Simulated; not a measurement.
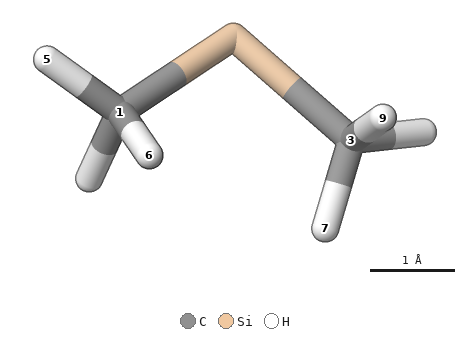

Figure 1. The input geometry (stick view, seen at a tilt; atoms are numbered from 1 in the order of the input). Bond lengths as drawn: C–H 1.10 to 1.11 Å and C–Si 1.91 Å.

**Nudged elastic band of C₂H₆Si**

System: C₂H₆Si.
Method: RKS r2SCAN-D4/def2-SVP.

It belongs to a series of runs on one base structure; here: band between the two ends. Figures and captions count atoms from 1; the log counts them from 0 in places.

**The input**
```yaml
crystal:
  periodic: [false, false, false]
  atoms:
    - { symbol: C, position_ang: [-0.529241, 1.050675, -0.808944] }
    - { symbol: Si, position_ang: [0.904628, -0.201126, -0.921533] }
    - { symbol: C, position_ang: [0.605648, -1.073447, 0.747419] }
    - { symbol: H, position_ang: [-1.427326, 0.479126, -1.126705] }
    - { symbol: H, position_ang: [-0.439479, 1.903062, -1.499943] }
    - { symbol: H, position_ang: [-0.746743, 1.418218, 0.2095] }
    - { symbol: H, position_ang: [-0.455429, -1.166111, 1.039287] }
    - { symbol: H, position_ang: [1.102998, -2.051076, 0.841723] }
    - { symbol: H, position_ang: [1.073443, -0.405622, 1.501897] }
basis:
  gaussian: { orbitals: def2-SVP }
hamiltonian:
  xc: r2scan
  dispersion: d4
neb:
  order_check: false
  images: 5
  f_tol: 0.05
  max_iterations: 60
  final_atoms:
    - { symbol: C, position_ang: [-0.66668654, 0.92094413, -0.86351199] }
    - { symbol: Si, position_ang: [0.27598635, -0.72831639, -1.06645198] }
    - { symbol: C, position_ang: [0.69099337, -0.99756527, 0.7778531] }
    - { symbol: H, position_ang: [-1.07519124, 1.31692521, -1.80579137] }
    - { symbol: H, position_ang: [0.01772719, 1.68436451, -0.44301913] }
    - { symbol: H, position_ang: [-1.49377004, 0.82649123, -0.13468346] }
    - { symbol: H, position_ang: [-0.21555913, -0.95438837, 1.41062562] }
    - { symbol: H, position_ang: [1.21412109, -1.94432805, 0.98089006] }
    - { symbol: H, position_ang: [1.34087795, -0.170428, 1.12679016] }
  initial_path:
    images:
      - { positions_ang: [[-0.529241, 1.050675, -0.808944], [0.904628, -0.201126, -0.921533], [0.605648, -1.073447, 0.747419], [-1.427326, 0.479126, -1.126705], [-0.439479, 1.903062, -1.499943], [-0.746743, 1.418218, 0.2095], [-0.455429, -1.166111, 1.039287], [1.102998, -2.051076, 0.841723], [1.073443, -0.405622, 1.501897]] }
      - { positions_ang: [[-0.55798583, 1.03808409, -0.83601938], [0.74367817, -0.27771245, -0.90280221], [0.61310541, -1.08136001, 0.77514582], [-1.44205385, 0.61891902, -1.24674804], [-0.32774604, 1.91210411, -1.44162052], [-0.82922011, 1.39581208, 0.1762365], [-0.39201778, -1.24329143, 1.11877129], [1.18410888, -2.02616386, 0.82891808], [1.09663015, -0.38269255, 1.51081946]] }
      - { positions_ang: [[-0.58673067, 1.02549318, -0.86309477], [0.58272834, -0.3542989, -0.88407141], [0.62056282, -1.08927302, 0.80287264], [-1.4567817, 0.75871204, -1.36679107], [-0.21601308, 1.92114623, -1.38329803], [-0.91169722, 1.37340616, 0.142973], [-0.32860655, -1.32047186, 1.19825558], [1.26521975, -2.00125172, 0.81611316], [1.1198173, -0.3597631, 1.51974191]] }
      - { positions_ang: [[-0.6154755, 1.01290227, -0.89017015], [0.42177852, -0.43088536, -0.86534062], [0.62802022, -1.09718603, 0.83059945], [-1.47150954, 0.89850507, -1.48683411], [-0.10428011, 1.93018834, -1.32497555], [-0.99417433, 1.35100024, 0.10970949], [-0.26519533, -1.39765229, 1.27773987], [1.34633063, -1.97633958, 0.80330824], [1.14300446, -0.33683365, 1.52866437]] }
      - { positions_ang: [[-0.63254585, 0.98224956, -0.8812841], [0.37318113, -0.53002904, -0.93237774], [0.64901127, -1.06397911, 0.81301734], [-1.33940344, 1.03797845, -1.5931532], [-0.06361101, 1.84824706, -1.03099007], [-1.16070623, 1.1761639, 0.02824517], [-0.24864993, -1.24989765, 1.32203512], [1.30226078, -1.96566907, 0.86250218], [1.20896229, -0.2813651, 1.3947063]] }
      - { positions_ang: [[-0.64961619, 0.95159684, -0.87239804], [0.32458374, -0.62917271, -0.99941486], [0.67000232, -1.03077219, 0.79543522], [-1.20729734, 1.17745183, -1.69947229], [-0.02294191, 1.76630578, -0.7370046], [-1.32723814, 1.00132756, -0.05321914], [-0.23210453, -1.10214301, 1.36633037], [1.25819094, -1.95499856, 0.92169612], [1.27492012, -0.22589655, 1.26074823]] }
      - { positions_ang: [[-0.66668654, 0.92094413, -0.86351199], [0.27598635, -0.72831639, -1.06645198], [0.69099337, -0.99756527, 0.7778531], [-1.07519124, 1.31692521, -1.80579137], [0.01772719, 1.68436451, -0.44301913], [-1.49377004, 0.82649123, -0.13468346], [-0.21555913, -0.95438837, 1.41062562], [1.21412109, -1.94432805, 0.98089006], [1.34087795, -0.170428, 1.12679016]] }
```

Run on 1 thread of Arm Neoverse V1, 24 GiB of memory available, shared host.

Command:
```bash
dft run input.yaml --threads 1 --pin off --max-ram 2048MiB --backend cpu --events-out ev --progress --plain --runs-dir out
```

**What the program printed**
```
Engine: dft, aarch64-unknown-linux-gnu
Functional definition: r2SCAN
  parameter k0 = 0.174
  parameter k1 = 0.065
  parameter a1 = 4.9479
  exchange = r2scan_x(k0 = k0, k1 = k1, a1 = a1)
  correlation = r2scan_c
860 factors; their error is unknown
mean field evaluation 1: about -10031.3084 eV, gradient 6.5e1 eV
mean field evaluation 2: about -10019.0778 eV, gradient 8.7e1 eV
mean field evaluation 4: about -10041.8237 eV, gradient 2.2e0 eV
mean field evaluation 8: about -10041.7931 eV, gradient 2.8e-2 eV
mean field -10041.79314421 eV, -369.0290914779 hartree, gradient 2.1e-5 eV, S^2 0.000000; 0 other end points of the search recorded, 0 dependent functions left out
the calculation of the forces begins
reference -10041.79315347 eV, -369.0290918183 hartree; 16, 16 occupied and 60, 60 virtual orbitals, 860 factors
860 factors; their error is unknown
mean field evaluation 16: about -10031.2924 eV, gradient 6.5e1 eV
mean field -10041.78319911 eV, -369.0287260022 hartree, gradient 1.6e-5 eV, S^2 0.000000; 0 other end points of the search recorded, 0 dependent functions left out
[... from here on the field's lines of each further geometry are left out, up to the last ...]
NEB iter   1: max|band force component| = 3.394e0 eV/Å  barrier→ = 0.6111 eV  barrier← = 0.6012 eV  Δτ_max = 0.2000 Å  (182 SCF iters)
NEB iter   2: max|band force component| = 1.440e0 eV/Å  barrier→ = 0.1209 eV  barrier← = 0.1110 eV  Δτ_max = 0.1072 Å  (134 SCF iters)
NEB iter   3: max|band force component| = 3.636e-1 eV/Å  barrier→ = 0.0306 eV  barrier← = 0.0207 eV  CI = image 3  Δτ_max = 0.0627 Å  (137 SCF iters)
NEB iter   4: max|band force component| = 1.474e-1 eV/Å  barrier→ = 0.0212 eV  barrier← = 0.0113 eV  CI = image 3  Δτ_max = 0.0371 Å  (136 SCF iters)
NEB iter   5: max|band force component| = 5.208e-2 eV/Å  barrier→ = 0.0199 eV  barrier← = 0.0100 eV  CI = image 3  Δτ_max = 0.0289 Å  (136 SCF iters)
NEB iter   6: max|band force component| = 5.684e-2 eV/Å  barrier→ = 0.0200 eV  barrier← = 0.0101 eV  CI = image 3  Δτ_max = 0.0144 Å  (136 SCF iters)
the calculation of the forces begins
reference -10041.78658981 eV, -369.0288506083 hartree; 16, 16 occupied and 60, 60 virtual orbitals, 860 factors
860 factors; their error is unknown
mean field evaluation 416: about -10041.7732 eV, gradient 2.1e-3 eV
mean field -10041.77324256 eV, -369.0283601056 hartree, gradient 1.7e-5 eV, S^2 0.000000; 1 other end points of the search recorded, 0 dependent functions left out
the calculation of the forces begins
reference -10041.77325186 eV, -369.0283604475 hartree; 16, 16 occupied and 60, 60 virtual orbitals, 860 factors
NEB iter   7: max|band force component| = 3.787e-2 eV/Å  barrier→ = 0.0200 eV  barrier← = 0.0101 eV  CI = image 3  Δτ_max = 0.0000 Å  (266 SCF iters)
```

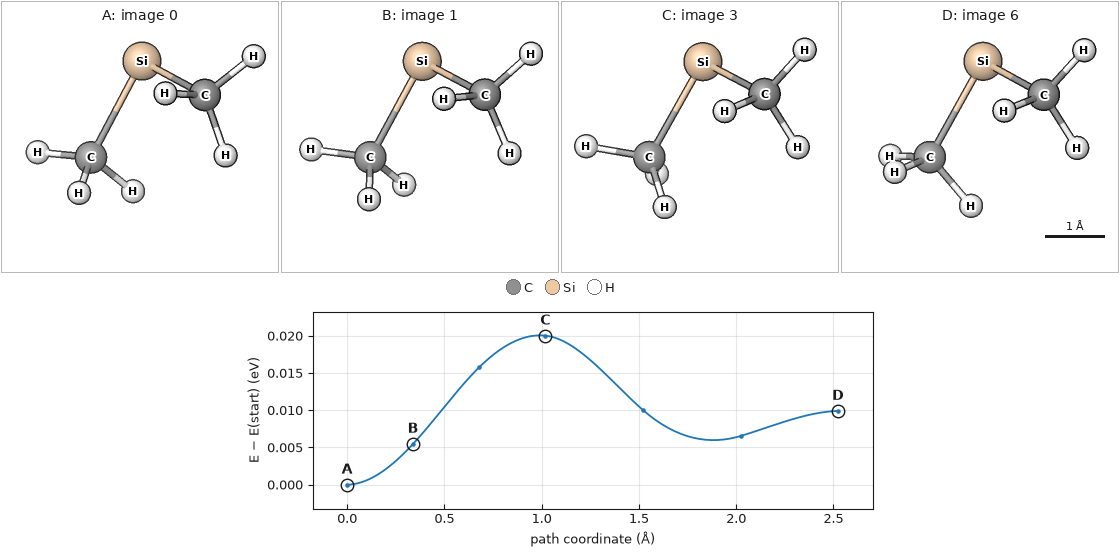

Figure 2. Images of the last band (counted from 0; ball-and-stick, seen at a tilt) above the energy along the path; the line is a cubic interpolation that uses the forces. The highest image is number 3, 0.020 eV above the start and 0.010 eV above the end (the climbing image); the end lies 0.010 eV above the start. The path is 2.52 Å long. The band converged in 7 iterations.

```
Total energy: -10041.80868950 eV, -369.0296627566 hartree
Atom 0 at    -0.610720     0.992213    -0.806488 Å, force     0.006977    -0.000128     0.003399 eV/Å
Atom 1 at     0.545203    -0.510819    -1.045624 Å, force    -0.008131    -0.004831    -0.002816 eV/Å
Atom 2 at     0.662638    -1.068718     0.772913 Å, force     0.013478     0.010058     0.000888 eV/Å
Atom 3 at    -1.482285     0.891169    -1.480247 Å, force    -0.000976    -0.001799    -0.001348 eV/Å
Atom 4 at    -0.088056     1.895190    -1.176849 Å, force    -0.000184     0.001811     0.001194 eV/Å
Atom 5 at    -0.972699     1.189936     0.216471 Å, force    -0.001623     0.001196    -0.001257 eV/Å
Atom 6 at    -0.344573    -1.211884     1.207827 Å, force    -0.003633    -0.002531    -0.001948 eV/Å
Atom 7 at     1.258082    -1.979139     0.939364 Å, force    -0.001392    -0.002263    -0.000669 eV/Å
Atom 8 at     1.120909    -0.244249     1.355335 Å, force    -0.004516    -0.001512     0.002556 eV/Å
Dipole moment:    -0.133333     0.130288     0.243693 e Å
this run last wrote the band of iteration 7 to [file]
```

**The last band as extended XYZ (Å, eV, eV/Å)**
```
9
Properties=species:S:1:pos:R:3:forces:R:3 image=0 energy=-10041.82870
C    -0.5292    1.0507   -0.8089    0.0015  -0.0044   0.0000
Si    0.9046   -0.2011   -0.9215   -0.0034   0.0004   0.0040
C     0.6056   -1.0734    0.7474    0.0002   0.0038  -0.0039
H    -1.4273    0.4791   -1.1267    0.0006  -0.0001   0.0000
H    -0.4395    1.9031   -1.4999   -0.0007   0.0023  -0.0010
H    -0.7467    1.4182    0.2095    0.0009   0.0003   0.0002
H    -0.4554   -1.1661    1.0393   -0.0009   0.0005  -0.0008
H     1.1030   -2.0511    0.8417    0.0013  -0.0026   0.0008
H     1.0734   -0.4056    1.5019    0.0006  -0.0003   0.0008
9
Properties=species:S:1:pos:R:3:forces:R:3 image=1 energy=-10041.82321
C    -0.5476    1.0382   -0.8029    0.0088  -0.0028  -0.0013
Si    0.7988   -0.3027   -0.9729    0.0081   0.0087   0.0047
C     0.6230   -1.0775    0.7592    0.0039   0.0053  -0.0048
H    -1.4501    0.5899   -1.2707   -0.0008  -0.0113   0.0106
H    -0.3323    1.9418   -1.3961   -0.0104   0.0022  -0.0098
H    -0.8282    1.3238    0.2253    0.0048   0.0078   0.0018
H    -0.4218   -1.1771    1.1041   -0.0065   0.0011  -0.0021
H     1.1484   -2.0359    0.8893   -0.0059  -0.0037  -0.0024
H     1.0983   -0.3468    1.4474   -0.0020  -0.0072   0.0032
9
Properties=species:S:1:pos:R:3:forces:R:3 image=2 energy=-10041.81293
C    -0.5759    1.0176   -0.8026    0.0213  -0.0053   0.0043
Si    0.6744   -0.4111   -1.0167    0.0059   0.0113   0.0052
C     0.6449   -1.0764    0.7689    0.0027   0.0040  -0.0093
H    -1.4785    0.7372   -1.3824   -0.0079  -0.0114   0.0045
H    -0.2104    1.9372   -1.2927   -0.0104   0.0040  -0.0099
H    -0.8937    1.2529    0.2271    0.0026   0.0078   0.0019
H    -0.3845   -1.2047    1.1512   -0.0067  -0.0014   0.0030
H     1.2101   -2.0079    0.9243   -0.0051  -0.0028  -0.0002
H     1.1021   -0.2911    1.4056   -0.0024  -0.0061   0.0007
9
Properties=species:S:1:pos:R:3:forces:R:3 image=3 energy=-10041.80868
C    -0.6107    0.9922   -0.8065    0.0070  -0.0001   0.0034
Si    0.5452   -0.5108   -1.0456   -0.0081  -0.0048  -0.0028
C     0.6626   -1.0687    0.7729    0.0135   0.0101   0.0009
H    -1.4823    0.8912   -1.4802   -0.0010  -0.0018  -0.0013
H    -0.0881    1.8952   -1.1768   -0.0002   0.0018   0.0012
H    -0.9727    1.1899    0.2165   -0.0016   0.0012  -0.0013
H    -0.3446   -1.2119    1.2078   -0.0036  -0.0025  -0.0019
H     1.2581   -1.9791    0.9394   -0.0014  -0.0023  -0.0007
H     1.1209   -0.2442    1.3553   -0.0045  -0.0015   0.0026
9
Properties=species:S:1:pos:R:3:forces:R:3 image=4 energy=-10041.81867
C    -0.6500    0.9537   -0.8248    0.0348  -0.0186  -0.0163
Si    0.3966   -0.6247   -1.0644   -0.0305  -0.0159   0.0062
C     0.6747   -1.0401    0.7764    0.0322   0.0213  -0.0144
H    -1.3928    1.0938   -1.6270   -0.0047   0.0118  -0.0095
H     0.0709    1.7890   -0.9533   -0.0011   0.0057   0.0147
H    -1.1319    1.0858    0.1582   -0.0133   0.0028   0.0094
H    -0.3055   -1.2217    1.2580   -0.0091  -0.0090   0.0038
H     1.3190   -1.9141    0.9557    0.0019   0.0033   0.0008
H     1.1075   -0.1681    1.3039   -0.0101  -0.0014   0.0052
9
Properties=species:S:1:pos:R:3:forces:R:3 image=5 energy=-10041.82217
C    -0.6670    0.9280   -0.8483    0.0307  -0.0014  -0.0128
Si    0.3090   -0.6963   -1.0706   -0.0151  -0.0077   0.0047
C     0.6777   -1.0148    0.7755    0.0175   0.0122  -0.0112
H    -1.2315    1.2341   -1.7425   -0.0067  -0.0020  -0.0001
H     0.1083    1.7064   -0.6842   -0.0073   0.0068   0.0004
H    -1.3273    0.9609    0.0357   -0.0034   0.0021   0.0103
H    -0.2677   -1.1226    1.3404   -0.0092  -0.0080  -0.0003
H     1.2971   -1.9052    0.9621    0.0009  -0.0003   0.0007
H     1.1899   -0.1368    1.2146   -0.0075  -0.0017   0.0082
9
Properties=species:S:1:pos:R:3:forces:R:3 image=6 energy=-10041.81880
C    -0.6667    0.9209   -0.8635    0.0050   0.0090   0.0008
Si    0.2760   -0.7283   -1.0665   -0.0056   0.0145   0.0038
C     0.6910   -0.9976    0.7779    0.0012   0.0018   0.0165
H    -1.0752    1.3169   -1.8058   -0.0006  -0.0009  -0.0017
H     0.0177    1.6844   -0.4430   -0.0055  -0.0141  -0.0033
H    -1.4938    0.8265   -0.1347    0.0048  -0.0036  -0.0017
H    -0.2156   -0.9544    1.4106    0.0049   0.0057  -0.0064
H     1.2141   -1.9443    0.9809    0.0053  -0.0055  -0.0009
H     1.3409   -0.1704    1.1268   -0.0094  -0.0070  -0.0071
```

**Summary**

```csv
quantity,value
outcome,converged
"highest image above the start",0.020 eV
"highest image above the end",0.010 eV
wall time,2.3 min
peak memory,0.15 GiB
```

**Notes**

Whether the highest image is a saddle point, and of what order, was not checked.
